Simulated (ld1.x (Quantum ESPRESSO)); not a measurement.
# A TM potential for iron, from input to tests

Task: generate the file, and judge it by its errors in other configurations, its logarithmic derivatives, its ghosts and its cutoff.

Program: ld1.x (Quantum ESPRESSO) 7.5. Reference atom: PBEsol, scalar-relativistic, spherical and spin-unpolarised. All values are calculated.

## (1) The design

Typed settings, in words:

- element: iron (Fe, Z = 26)
- type: norm-conserving Troullier–Martins (Kleinman–Bylander form)
- frozen core: [Ne] 3s2
- valence charge: 14
- reference configuration: 3p6 3d6 4s2 4p0
- partial waves: 4s (bound): rc 2.35 bohr; 3p (bound): rc 1.35 bohr; 3d (bound): rc 1.50 bohr
- local potential: the d channel
- core correction: not asked for

## (2) Generation

Contents of Fe.in:

```
 &input
   title='Fe', zed=26., rel=1, dft='PBESOL', iswitch=3,
   config='[Ar] 3d6 4s2 4p0',
   nld=3, rlderiv=2.55, eminld=-6.0, emaxld=5.0, deld=0.02
 /
 &inputp
   pseudotype=2, tm=.true., lloc=2,
   nlcc=.false.,
   file_pseudopw='Fe.UPF', file_wfcaegen='ae.wfc', file_wfcncgen='nc.wfc', file_beta='beta', file_chi='chi'
 /
3
4S  1  0   2.00   0.00  2.35  2.35  0.0
3P  2  1   6.00   0.00  1.35  1.35  0.0
3D  3  2   6.00   0.00  1.50  1.50  0.0
 &test
   configts(1)='3p6 3d6 4s2 4p0'
 /
```

Started as:

```
$ ld1.x < Fe.in > Fe.out
```

What the program wrote to Fe.out (without the banner and most projector matrices):

```text
     Program LD1 v.7.5
     --------------------------- All-electron run ----------------------------

     Fe
     scalar relativistic calculation

     atomic number is 26.00
     dft =PBESOL   lsd =0 sic =0 latt =0  beta=0.20 tr2=1.0E-14
     Exchange-correlation= PBESOL
                           (   1   4  10   8   0   0   0)
     mesh =1191 r(mesh) = 101.18024 a.u. xmin = -7.00 dx = 0.01250
     1 Ry =  13.60569312 eV, c = 137.03599908

     n l     nl                  e(Ry)          e(Ha)          e(eV)
     1 0     1S 1( 2.00)      -513.8799      -256.9400     -6991.6928
     2 0     2S 1( 2.00)       -60.1837       -30.0918      -818.8409
     2 1     2P 1( 6.00)       -51.3016       -25.6508      -697.9943
     3 0     3S 1( 2.00)        -6.8917        -3.4458       -93.7661
     3 1     3P 1( 6.00)        -4.4043        -2.2022       -59.9241
     3 2     3D 1( 6.00)        -0.5534        -0.2767        -7.5291
     4 0     4S 1( 2.00)        -0.3903        -0.1952        -5.3104
     4 1     4P 1( 0.00)        -0.0955        -0.0477        -1.2992

     final scf error:  3.2E-15 reached in  33 iterations

     Etot =   -2542.526533 Ry,   -1271.263267 Ha,  -34592.835771 eV

     Ekin =    2572.635545 Ry,    1286.317773 Ha,   35002.489744 eV
     Encl =   -6082.404145 Ry,   -3041.202072 Ha,  -82755.324243 eV
     Eh   =    1075.906622 Ry,     537.953311 Ha,   14638.455326 eV
     Exc  =    -108.664556 Ry,     -54.332278 Ha,   -1478.456598 eV

     normalization and overlap integrals

     s(1S/1S) =  1.000000  <r> =   0.0585  <r2> =    0.0046  r(max) =   0.0385
     s(2S/2S) =  1.000000  <r> =   0.2672  <r2> =    0.0843  r(max) =   0.2213
     s(2P/2P) =  1.000000  <r> =   0.2357  <r2> =    0.0683  r(max) =   0.1790
     s(3S/3S) =  1.000000  <r> =   0.8113  <r2> =    0.7603  r(max) =   0.6990
     s(3P/3P) =  1.000000  <r> =   0.8582  <r2> =    0.8698  r(max) =   0.7167
     s(3D/3D) =  1.000000  <r> =   1.1413  <r2> =    1.7660  r(max) =   0.7078
     s(4S/4S) =  1.000000  <r> =   2.9755  <r2> =   10.3099  r(max) =   2.4095
     s(4P/4P) =  1.000000  <r> =   4.4149  <r2> =   23.5862  r(max) =   3.2933

     ------------------------ End of All-electron run ------------------------

     --------------------- Generating NC pseudopotential ---------------------

      Generating local pot.: lloc=2, matching radius rcloc =   1.5000

      Wfc   4S  rcut= 2.380  Using Troullier-Martins method

      Wfc   3P  rcut= 1.339  Using Troullier-Martins method

     ------------------- End of pseudopotential generation -------------------

     [... the all-electron block is printed once more ...]


     Computing logarithmic derivative in   2.54893
     Message from routine run_pseudo:
     Warning: convergence not achieved
     Computing logarithmic derivative in   2.54893
     Computing the partial wave expansion
     R is outside the sphere for l=    0 j= 0.00
     R is outside the sphere for l=    1 j= 0.00
       no projector for channel:   2

     ---------------------- Testing the pseudopotential ----------------------

     Fe
     scalar relativistic calculation

     atomic number is 26.00   valence charge is 14.00
     dft =PBESOL   lsd =0 sic =0 latt =0  beta=0.20 tr2=1.0E-14
     mesh =1191 r(mesh) = 101.18024 xmin = -7.00 dx = 0.01250

     n l     nl             e AE (Ry)        e PS (Ry)    De AE-PS (Ry)
     2 1     3P   1( 6.00)       -4.40434       -4.40435        0.00001
     3 2     3D   1( 6.00)       -0.55338       -0.55339        0.00000
     1 0     4S   1( 2.00)       -0.39031       -0.39031        0.00000
     3 1     4P   1( 0.00)       -0.09549       -0.08788       -0.00761  !

     eps = 3.8E-12  iter =201

     Etot =   -2542.526533 Ry,   -1271.263267 Ha,  -34592.835771 eV
     Etotps =  -175.619029 Ry,     -87.809515 Ha,   -2389.418616 eV

     Ekin =     113.057562 Ry,      56.528781 Ha,    1538.226493 eV
     Encl =    -446.997295 Ry,    -223.498648 Ha,   -6081.708027 eV
     Ehrt =     151.302139 Ry,      75.651069 Ha,    2058.570471 eV
     Ecxc =     -20.157664 Ry,     -10.078832 Ha,    -274.258993 eV
     Epseu=      27.176230 Ry,      13.588115 Ha,     369.751440 eV

     ---------------------- End of pseudopotential test ----------------------
```

Run time: 2 s. Hardware: 1 thread of Neoverse-V2, shared host. This counts the later configuration tests of the new file too.

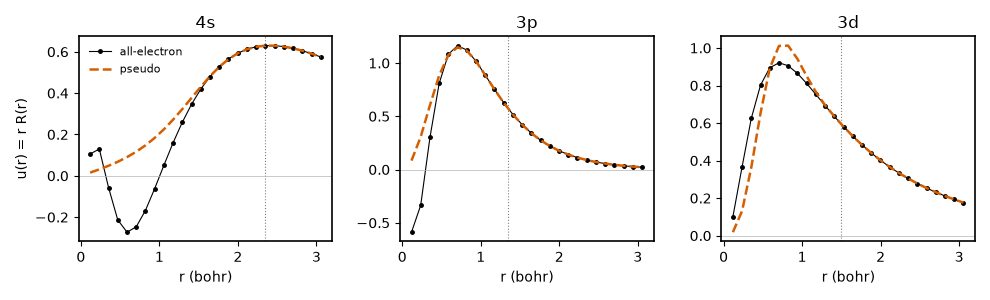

Bound waves of the atom and their pseudo partners (4s, 3p, 3d), with the matching radii dotted. The curves join 26 sampled radii, too few to resolve the innermost nodes.

## (3) Transferability test

Contents of Fe.test.in:

```
 &input
   title='Fe', zed=26., rel=1, dft='PBESOL', iswitch=2,
   config='[Ar] 3d6 4s2 4p0'
 /
 &test
   file_pseudo='Fe.UPF', nconf=8,
   configts(1)='3p6 3d6 4s2 4p0',
   configts(2)='3p6 3d6 4s1 4p0',
   configts(3)='3p6 3d6 4s0 4p0',
   configts(4)='3p6 3d5 4s0 4p0',
   configts(5)='3p6 3d7 4s0 4p0',
   configts(6)='3p6 3d6 4s0 4p1',
   configts(7)='3p6 3d7 4s1 4p0',
   configts(8)='3p6 3d6 4s0 4p2'
 /
```

Started as:

```
$ ld1.x < Fe.test.in > Fe.test.out
```

Fe.test.out, the pseudopotential blocks, each with the warnings that came before it:

```text
     Warning: convergence not achieved
     ---------------------- Testing the pseudopotential ----------------------

     Fe
     scalar relativistic calculation

     atomic number is 26.00   valence charge is 14.00
     dft =PBESOL   lsd =0 sic =0 latt =0  beta=0.20 tr2=1.0E-14
     mesh =1191 r(mesh) = 101.18024 xmin = -7.00 dx = 0.01250

     n l     nl             e AE (Ry)        e PS (Ry)    De AE-PS (Ry)
     2 1     3P   1( 6.00)       -4.40434       -4.40435        0.00001
     3 2     3D   1( 6.00)       -0.55338       -0.55339        0.00000
     1 0     4S   1( 2.00)       -0.39031       -0.39031        0.00000
     3 1     4P   1( 0.00)       -0.09549       -0.08788       -0.00761  !

     eps = 4.9E-12  iter =201

     Etot =   -2542.526533 Ry,   -1271.263267 Ha,  -34592.835771 eV
     Etotps =  -175.619029 Ry,     -87.809515 Ha,   -2389.418616 eV

     Ekin =     113.057562 Ry,      56.528781 Ha,    1538.226493 eV
     Encl =    -446.997295 Ry,    -223.498648 Ha,   -6081.708027 eV
     Ehrt =     151.302139 Ry,      75.651069 Ha,    2058.570471 eV
     Ecxc =     -20.157664 Ry,     -10.078832 Ha,    -274.258993 eV
     Epseu=      27.176230 Ry,      13.588115 Ha,     369.751440 eV

     ---------------------- End of pseudopotential test ----------------------

     Warning: convergence not achieved
     ---------------------- Testing the pseudopotential ----------------------

     Fe
     scalar relativistic calculation

     atomic number is 26.00   valence charge is 14.00
     dft =PBESOL   lsd =0 sic =0 latt =0  beta=0.20 tr2=1.0E-14
     mesh =1191 r(mesh) = 101.18024 xmin = -7.00 dx = 0.01250

     n l     nl             e AE (Ry)        e PS (Ry)    De AE-PS (Ry)
     2 1     3P   1( 6.00)       -5.03237       -5.02646       -0.00591  !
     3 2     3D   1( 6.00)       -1.17477       -1.17174       -0.00303
     1 0     4S   1( 1.00)       -0.90596       -0.90660        0.00064
     3 1     4P   1( 0.00)       -0.53612       -0.52080       -0.01532  !

     eps = 3.9E-11  iter =201

     Etot =   -2541.883795 Ry,   -1270.941898 Ha,  -34584.090870 eV
     Etotps =  -174.975999 Ry,     -87.487999 Ha,   -2380.669741 eV
     dEtot_ae =       0.642738 Ry
     dEtot_ps =       0.643030 Ry,   Delta E=      -0.000292 Ry

     Ekin =     113.718633 Ry,      56.859316 Ha,    1547.220820 eV
     Encl =    -438.679829 Ry,    -219.339915 Ha,   -5968.543138 eV
     Ehrt =     142.975447 Ry,      71.487723 Ha,    1945.280050 eV
     Ecxc =     -19.807014 Ry,      -9.903507 Ha,    -269.488159 eV
     Epseu=      26.816766 Ry,      13.408383 Ha,     364.860686 eV

     ---------------------- End of pseudopotential test ----------------------

     ---------------------- Testing the pseudopotential ----------------------

     Fe
     scalar relativistic calculation

     atomic number is 26.00   valence charge is 14.00
     dft =PBESOL   lsd =0 sic =0 latt =0  beta=0.20 tr2=1.0E-14
     mesh =1191 r(mesh) = 101.18024 xmin = -7.00 dx = 0.01250

     n l     nl             e AE (Ry)        e PS (Ry)    De AE-PS (Ry)
     2 1     3P   1( 6.00)       -5.75858       -5.74591       -0.01267  !
     3 2     3D   1( 6.00)       -1.88776       -1.88193       -0.00582  !
     1 0     4S   1( 0.00)       -1.46946       -1.47254        0.00308
     3 1     4P   1( 0.00)       -1.03466       -1.01091       -0.02375  !

     eps = 2.1E-15  iter = 15

     Etot =   -2540.699320 Ry,   -1270.349660 Ha,  -34567.975261 eV
     Etotps =  -173.789774 Ry,     -86.894887 Ha,   -2364.530338 eV
     dEtot_ae =       1.827214 Ry
     dEtot_ps =       1.829255 Ry,   Delta E=      -0.002041 Ry

     Ekin =     114.665680 Ry,      57.332840 Ha,    1560.106053 eV
     Encl =    -429.188080 Ry,    -214.594040 Ha,   -5839.401312 eV
     Ehrt =     134.004306 Ry,      67.002153 Ha,    1823.221471 eV
     Ecxc =     -19.458413 Ry,      -9.729207 Ha,    -264.745196 eV
     Epseu=      26.186733 Ry,      13.093366 Ha,     356.288647 eV

     ---------------------- End of pseudopotential test ----------------------

     Warning: n=1, l=0 expected 0 nodes, found 1
     ---------------------- Testing the pseudopotential ----------------------

     Fe
     scalar relativistic calculation

     atomic number is 26.00   valence charge is 14.00
     dft =PBESOL   lsd =0 sic =0 latt =0  beta=0.20 tr2=1.0E-14
     mesh =1191 r(mesh) = 101.18024 xmin = -7.00 dx = 0.01250

     n l     nl             e AE (Ry)        e PS (Ry)    De AE-PS (Ry)
     2 1     3P   1( 6.00)       -7.11442       -7.11518        0.00076
     3 2     3D   1( 5.00)       -3.17346       -3.16919       -0.00426
     1 0     4S   1( 0.00)       -2.27969       -2.41484        0.13514  !
     3 1     4P   1( 0.00)       -1.75335       -1.71204       -0.04131  !

     eps = 8.0E-15  iter = 14

     Etot =   -2538.186606 Ry,   -1269.093303 Ha,  -34533.788044 eV
     Etotps =  -171.281686 Ry,     -85.640843 Ha,   -2330.406056 eV
     dEtot_ae =       4.339928 Ry
     dEtot_ps =       4.337343 Ry,   Delta E=       0.002585 Ry

     Ekin =     109.663046 Ry,      54.831523 Ha,    1492.041750 eV
     Encl =    -407.973262 Ry,    -203.986631 Ha,   -5550.759003 eV
     Ehrt =     118.340718 Ry,      59.170359 Ha,    1610.107495 eV
     Ecxc =     -18.237618 Ry,      -9.118809 Ha,    -248.135427 eV
     Epseu=      26.925429 Ry,      13.462715 Ha,     366.339128 eV

     ---------------------- End of pseudopotential test ----------------------

     ---------------------- Testing the pseudopotential ----------------------

     Fe
     scalar relativistic calculation

     atomic number is 26.00   valence charge is 14.00
     dft =PBESOL   lsd =0 sic =0 latt =0  beta=0.20 tr2=1.0E-14
     mesh =1191 r(mesh) = 101.18024 xmin = -7.00 dx = 0.01250

     n l     nl             e AE (Ry)        e PS (Ry)    De AE-PS (Ry)
     2 1     3P   1( 6.00)       -4.64562       -4.62714       -0.01848  !
     3 2     3D   1( 7.00)       -0.84291       -0.83664       -0.00627  !
     1 0     4S   1( 0.00)       -0.78389       -0.78956        0.00567  !
     3 1     4P   1( 0.00)       -0.44991       -0.43990       -0.01002  !

     eps = 1.6E-15  iter = 16

     Etot =   -2542.041982 Ry,   -1271.020991 Ha,  -34586.243109 eV
     Etotps =  -175.125961 Ry,     -87.562981 Ha,   -2382.710088 eV
     dEtot_ae =       0.484552 Ry
     dEtot_ps =       0.493068 Ry,   Delta E=      -0.008516 Ry

     Ekin =     117.447701 Ry,      58.723850 Ha,    1597.957377 eV
     Encl =    -445.742913 Ry,    -222.871456 Ha,   -6064.641281 eV
     Ehrt =     147.776650 Ry,      73.888325 Ha,    2010.603744 eV
     Ecxc =     -20.364427 Ry,     -10.182214 Ha,    -277.072150 eV
     Epseu=      25.757028 Ry,      12.878514 Ha,     350.442221 eV

     ---------------------- End of pseudopotential test ----------------------

     ---------------------- Testing the pseudopotential ----------------------

     Fe
     scalar relativistic calculation

     atomic number is 26.00   valence charge is 14.00
     dft =PBESOL   lsd =0 sic =0 latt =0  beta=0.20 tr2=1.0E-14
     mesh =1191 r(mesh) = 101.18024 xmin = -7.00 dx = 0.01250

     n l     nl             e AE (Ry)        e PS (Ry)    De AE-PS (Ry)
     2 1     3P   1( 6.00)       -5.14151       -5.14289        0.00138
     3 2     3D   1( 6.00)       -1.27821       -1.28505        0.00684  !
     1 0     4S   1( 0.00)       -0.96948       -0.97896        0.00947  !
     3 1     4P   1( 1.00)       -0.59325       -0.58369       -0.00956  !

     eps = 7.5E-15  iter = 21

     Etot =   -2541.510683 Ry,   -1270.755342 Ha,  -34579.014423 eV
     Etotps =  -174.585376 Ry,     -87.292688 Ha,   -2375.355053 eV
     dEtot_ae =       1.015850 Ry
     dEtot_ps =       1.033653 Ry,   Delta E=      -0.017803 Ry

     Ekin =     114.756462 Ry,      57.378231 Ha,    1561.341200 eV
     Encl =    -437.538055 Ry,    -218.769027 Ha,   -5953.008502 eV
     Ehrt =     141.499279 Ry,      70.749639 Ha,    1925.195762 eV
     Ecxc =     -19.722569 Ry,      -9.861284 Ha,    -268.339220 eV
     Epseu=      26.419507 Ry,      13.209754 Ha,     359.455707 eV

     ---------------------- End of pseudopotential test ----------------------

     Warning: convergence not achieved
     ---------------------- Testing the pseudopotential ----------------------

     Fe
     scalar relativistic calculation

     atomic number is 26.00   valence charge is 14.00
     dft =PBESOL   lsd =0 sic =0 latt =0  beta=0.20 tr2=1.0E-14
     mesh =1191 r(mesh) = 101.18024 xmin = -7.00 dx = 0.01250

     n l     nl             e AE (Ry)        e PS (Ry)    De AE-PS (Ry)
     2 1     3P   1( 6.00)       -4.08082       -4.06864       -0.01218  !
     3 2     3D   1( 7.00)       -0.28171       -0.27768       -0.00404
     1 0     4S   1( 1.00)       -0.31314       -0.31622        0.00309
     3 1     4P   1( 0.00)       -0.06039       -0.05584       -0.00455

     eps = 7.2E-12  iter =201

     Etot =   -2542.585374 Ry,   -1271.292687 Ha,  -34593.636338 eV
     Etotps =  -175.673724 Ry,     -87.836862 Ha,   -2390.162774 eV
     dEtot_ae =      -0.058841 Ry
     dEtot_ps =      -0.054695 Ry,   Delta E=      -0.004146 Ry

     Ekin =     116.289783 Ry,      58.144892 Ha,    1582.203105 eV
     Encl =    -452.949395 Ry,    -226.474697 Ha,   -6162.690465 eV
     Ehrt =     155.350364 Ry,      77.675182 Ha,    2113.649375 eV
     Ecxc =     -20.599229 Ry,     -10.299614 Ha,    -280.266783 eV
     Epseu=      26.234753 Ry,      13.117376 Ha,     356.941994 eV

     ---------------------- End of pseudopotential test ----------------------

     ---------------------- Testing the pseudopotential ----------------------

     Fe
     scalar relativistic calculation

     atomic number is 26.00   valence charge is 14.00
     dft =PBESOL   lsd =0 sic =0 latt =0  beta=0.20 tr2=1.0E-14
     mesh =1191 r(mesh) = 101.18024 xmin = -7.00 dx = 0.01250

     n l     nl             e AE (Ry)        e PS (Ry)    De AE-PS (Ry)
     2 1     3P   1( 6.00)       -4.64402       -4.65417        0.01015  !
     3 2     3D   1( 6.00)       -0.78319       -0.79818        0.01499  !
     1 0     4S   1( 0.00)       -0.53062       -0.54423        0.01361  !
     3 1     4P   1( 2.00)       -0.20327       -0.20141       -0.00186

     eps = 2.5E-15  iter = 22

     Etot =   -2541.902569 Ry,   -1270.951284 Ha,  -34584.346299 eV
     Etotps =  -174.971947 Ry,     -87.485974 Ha,   -2380.614616 eV
     dEtot_ae =       0.623965 Ry
     dEtot_ps =       0.647082 Ry,   Delta E=      -0.023117 Ry

     Ekin =     114.823950 Ry,      57.411975 Ha,    1562.259425 eV
     Encl =    -444.329695 Ry,    -222.164848 Ha,   -6045.413479 eV
     Ehrt =     148.007004 Ry,      74.003502 Ha,    2013.737870 eV
     Ecxc =     -19.991513 Ry,      -9.995756 Ha,    -271.998389 eV
     Epseu=      26.518308 Ry,      13.259154 Ha,     360.799956 eV

     ---------------------- End of pseudopotential test ----------------------
```

Energies count from the reference configuration 3p6 3d6 4s2 4p0; the error is all-electron less pseudo. A star marks tests that logged a warning.

| valence configuration | charge | ΔE all-electron (eV) | error AE − PS (meV) |
| --- | --- | --- | --- |
| 3p6 3d6 4s1 4p0 * | +1 | 8.745 | -4.0 |
| 3p6 3d6 4s0 4p0 | +2 | 24.861 | -28 |
| 3p6 3d5 4s0 4p0 * | +3 | 59.048 | +35 |
| 3p6 3d7 4s0 4p0 | +1 | 6.593 | -116 |
| 3p6 3d6 4s0 4p1 | +1 | 13.821 | -242 |
| 3p6 3d7 4s1 4p0 * | 0 | -0.801 | -56 |
| 3p6 3d6 4s0 4p2 | 0 | 8.489 | -315 |

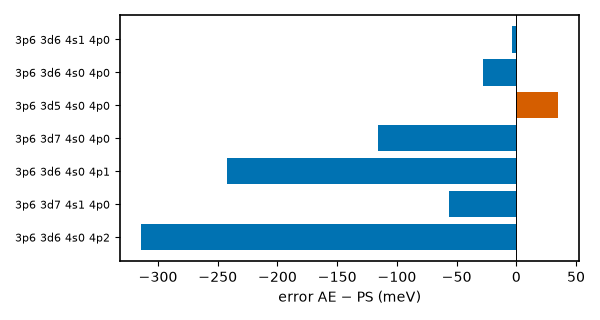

Error of the potential in each test configuration.

## (4) Does it scatter like the atom?

Taken from the files of the generation run. The phase is arctan(r·u′/u) with u = r·R, unwrapped, with energies in Ry. A pole is an energy at which the radial function vanishes at the test radius. The pseudo phase is shifted by a multiple of π to meet the all-electron one at the reference energy. Levels narrower than the energy grid can be missing from the poles. The last column is the largest difference on the grid between −1 and +1 Ry.

| channel | radius (bohr) | reference (Ry) | poles AE | poles PS | window around the reference with phases within 0.05 rad (Ry) | largest difference near zero (rad) |
| --- | --- | --- | --- | --- | --- | --- |
| s | 2.55 | -0.39 | 1.67 | 1.45, 4.76 | below 1.9 | 0.014 |
| p | 2.55 | -4.40 | -4.39, 2.69 | -4.39, 2.90 | below -0.2 | 0.146 |
| d | 2.55 | -0.55 | -0.41, 4.42 | -0.41, 4.89 | below 1.1 | 0.020 |

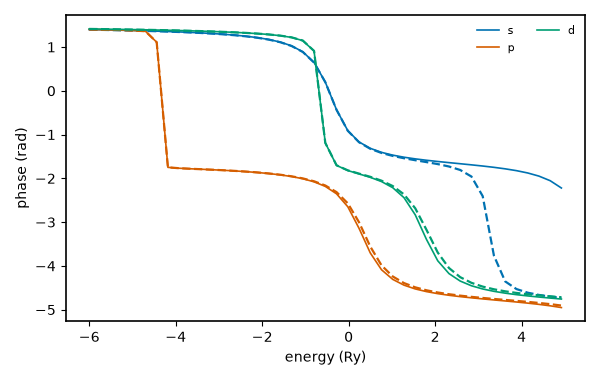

All-electron (solid) and pseudo (dashed) phases against energy.

## (5) Plane-wave convergence, by spherical Bessel functions

A separate test, outside the generator: the pseudo-atom's Hamiltonian at the reference potential is diagonalised in spherical Bessel functions j_l(qr) that vanish at 20 bohr, with q² up to the cutoff.

All-electron valence levels (Ry): 4s -0.3903, 3p -4.4043, 4p -0.0955, 3d -0.5534. The lowest levels of each channel (Ry) by cutoff; the last column sums, over occupied levels, occupation times the distance from the level at 400 Ry. A positive value at high cutoff is not a bound level.

| cutoff (Ry) | s #1 | s #2 | p #1 | p #2 | d #1 | f #1 | Σ f·Δε (mRy) |
| --- | --- | --- | --- | --- | --- | --- | --- |
| 8 | -2.1885 | -0.3866 | -1.4471 | -0.0108 | 0.0591 | 0.1116 | 21426.1 |
| 21 | -11.1019 | -0.3901 | -3.5343 | -0.0644 | 0.0581 | 0.1116 | 8889.3 |
| 45 | -14.7310 | -0.3903 | -4.3697 | -0.0853 | -0.0843 | 0.1116 | 3022.3 |
| 70 | -15.2231 | -0.3903 | -4.4035 | -0.0876 | -0.4918 | 0.1116 | 374.3 |
| 110 | -15.2360 | -0.3903 | -4.4041 | -0.0878 | -0.5528 | 0.1116 | 4.6 |
| 120 | -15.2369 | -0.3903 | -4.4042 | -0.0879 | -0.5531 | 0.1116 | 2.3 |
| 180 | -15.2386 | -0.3903 | -4.4043 | -0.0879 | -0.5533 | 0.1116 | 0.6 |
| 230 | -15.2387 | -0.3903 | -4.4043 | -0.0879 | -0.5534 | 0.1116 | 0.1 |
| 400 | -15.2388 | -0.3903 | -4.4043 | -0.0879 | -0.5534 | 0.1116 | 0.0 |

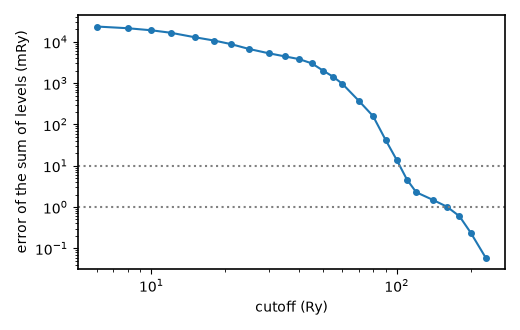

Occupation-weighted error of the valence levels against the cutoff; the dotted lines mark 10 and 1 mRy.

The sum stays within 10 mRy from 110 Ry and within 1 mRy from 180 Ry. The sum leaves out empty levels, which can need more. Ghost test: ghost state, bound below the all-electron valence or empty levels of the same l: s at -207.3 eV.

## (6) What came out

| quantity | value |
| --- | --- |
| cutoffs for 10 and 1 mRy, occupied levels | 110 Ry and 180 Ry |
| bound ghosts | s at -207.33 eV |
| largest test error (AE − PS) | -315 meV, for 3p6 3d6 4s0 4p2 |
| largest phase difference near zero energy, channels read | 0.146 rad |

In words: A bound ghost (s) makes it unfit for use: electrons can fall into a state that the atom doesn't have. By total energies transferability is poor: the largest error is 315 meV on 8.5 eV, for 3p6 3d6 4s0 4p2. It counts as hard, with 110 Ry needed at the looser tolerance. The slowest occupied level is 3d: taken alone it needs 110 Ry to come within 1 mRy, against 70 Ry for 3p. Of the channels read, p scatters worst near zero energy, by up to 0.15 rad. These are tests on the free atom; a crystal test is still owed.
